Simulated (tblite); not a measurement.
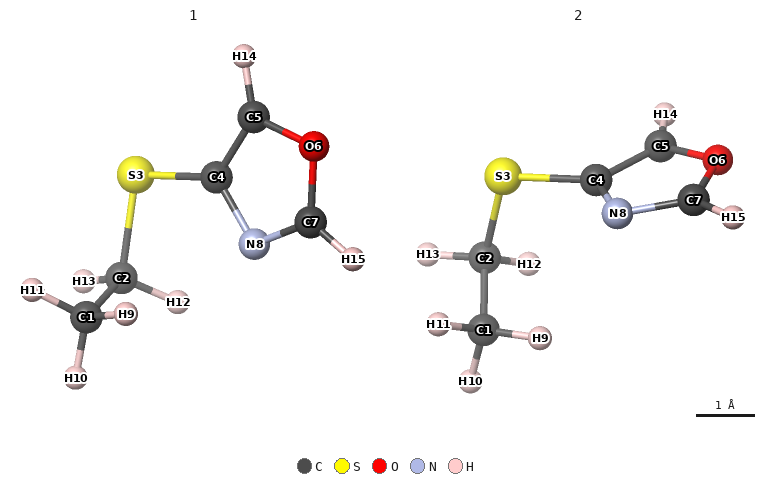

Two geometries of C₅H₇NOS, drawn at one scale. One is the start of a relaxation, the other its converged end. A ball-and-stick model, seen from a free direction.

The calculation used GFN2-xTB geometry optimisation, gas phase (tblite 0.8.0). 

### Which of the two is the end point?

Structure 1 is the relaxed one. After 135 geometry steps the energy has fallen by 72.3 kJ/mol. The atom that moves furthest after the best rigid fit is H14 (1.97 Å). By element the largest moves are H 1.97 Å, N 1.53 Å, S 0.90 Å, C 0.90 Å, O 0.65 Å. Some distances before and after: C7–N8 1.345 → 1.292 Å, C1–H10 1.139 → 1.088 Å, C5–O6 1.307 → 1.354 Å, C2–H12 1.129 → 1.088 Å. Among the angles between lasting bonds that change: C2–S3–C4 112.5° → 99.9°, S3–C2–H13 113.5° → 104.5°, S3–C2–H12 113.1° → 106.8°. Groups turn about S3–C4 by about 95°. Cost: 1.4 s on 1 thread of Arm Neoverse N1, on a shared host.
